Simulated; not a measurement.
System: LaYN₂, space group Pmn2_1 (No. 31) (cell built by us, not taken from a database).

Input file:
```
crystal:
  lattice:
    - [4.0436971115, 0.0, 0.0]
    - [0.0, 7.1348531523, 0.0]
    - [0.0, 0.0, 5.3989730919]
  atoms:
    - { symbol: "Y", position: [0.0, 0.0799697442, 0.0342654091] }
    - { symbol: La, position: [0.5, 0.5915464388, 0.0374255948] }
    - { symbol: "Y", position: [0.5, 0.9200302558, 0.5342654091] }
    - { symbol: La, position: [0.0, 0.4084535612, 0.5374255948] }
    - { symbol: "N", position: [0.0, 0.0692182578, 0.6060944826] }
    - { symbol: "N", position: [0.5, 0.5978461706, 0.5722145135] }
    - { symbol: "N", position: [0.5, 0.9307817422, 0.1060944826] }
    - { symbol: "N", position: [0.0, 0.4021538294, 0.0722145135] }
kpoints:
  mp_grid: { grid: [6, 4, 4] }
hamiltonian:
  xc: r2scan
scf:
  occupations: { method: fixed }
dielectric: {}
```

Run as:
```bash
dft run input.yaml --threads 4 --pin off --max-ram 6451MiB --backend cpu --events-out ev --progress --plain --runs-dir out
```

Computed with an electronic-structure code: Born effective charges by linear response at the zone centre, in units of the proton charge, Cartesian axes of the given cell; DFT, r2SCAN, plane waves, PAW. Level: r2SCAN, no spin polarisation.

periodic directions 3; potentials PAW; wave cutoff 500 eV; k mesh 6×4×4.

What does the calculation give for the mean Born effective charge of each atom? The cases: Y 1; La 1; Y 2; La 2; N 1; N 2; N 3; N 4.

La 1 and La 2 share the largest size, 3.65 e, and the charges add up to 0.00 e. N 1 and N 3 are equally anisotropic; for N 1: its diagonal components run from −3.37 to −3.10 e.

```json
{"atom": "Y 1", "mean Born effective charge (e)": "3.07", "Born charge xx (e)": "3.040", "Born charge zz (e)": "3.138"}
{"atom": "La 1", "mean Born effective charge (e)": "3.65", "Born charge xx (e)": "3.576", "Born charge zz (e)": "3.677"}
{"atom": "Y 2", "mean Born effective charge (e)": "3.07", "Born charge xx (e)": "3.040", "Born charge zz (e)": "3.138"}
{"atom": "La 2", "mean Born effective charge (e)": "3.65", "Born charge xx (e)": "3.576", "Born charge zz (e)": "3.677"}
{"atom": "N 1", "mean Born effective charge (e)": "-3.24", "Born charge xx (e)": "-3.101", "Born charge zz (e)": "-3.249"}
{"atom": "N 2", "mean Born effective charge (e)": "-3.49", "Born charge xx (e)": "-3.515", "Born charge zz (e)": "-3.567"}
{"atom": "N 3", "mean Born effective charge (e)": "-3.24", "Born charge xx (e)": "-3.101", "Born charge zz (e)": "-3.249"}
{"atom": "N 4", "mean Born effective charge (e)": "-3.49", "Born charge xx (e)": "-3.515", "Born charge zz (e)": "-3.567"}
```

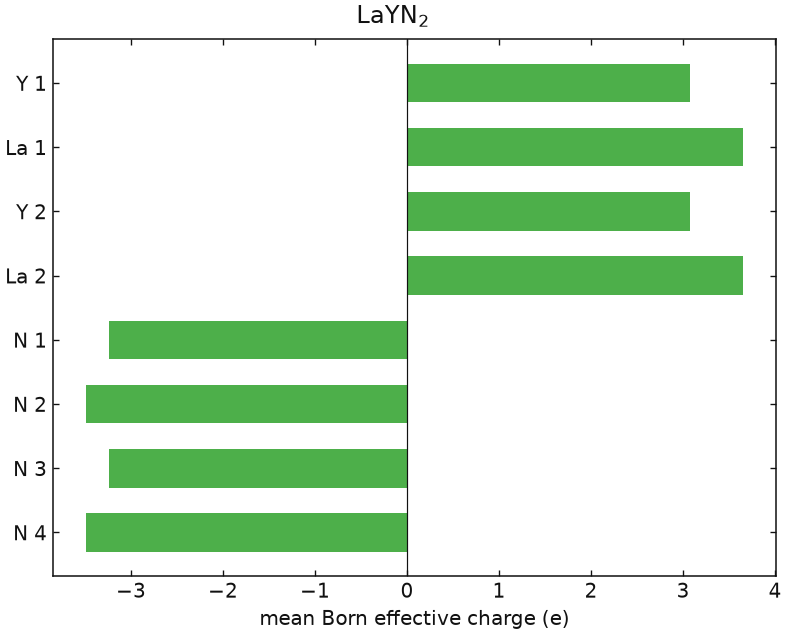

The run behind this (8 atoms in its input) needed 3.5 min of wall time on 4 threads of Arm Neoverse V2, with a peak memory of 2.9 GiB. The host was shared with other jobs. The program was a development build.
